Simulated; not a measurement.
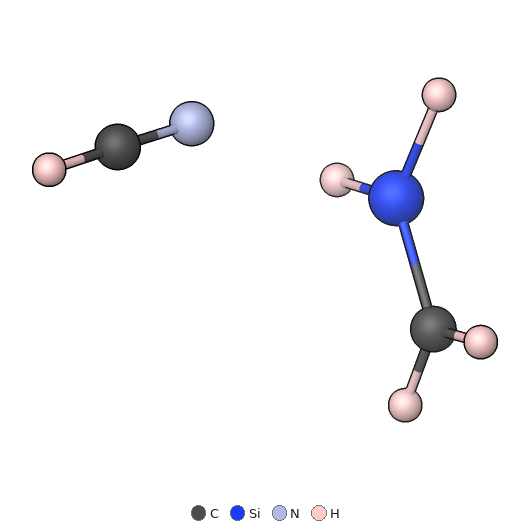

The picture comes from a calculation with the program.

A ball-and-stick model of a molecule.

Count the atoms of each element.

C₂H₅NSi, 9 atoms: 2 carbon, 5 hydrogen, 1 nitrogen and 1 silicon. Judged by distances it falls into 2 fragments: CHN, CH4Si.

How many atoms are distinct by symmetry?

7: 1 C, 1 C, 1 Si, 1 N, 1 H, 2 H, 2 H.

Cost: the run behind this (9 atoms in its input) took 18 s of wall time on 2 threads of Arm Neoverse V1. The host was shared, so the time is rough. The program was a development build.
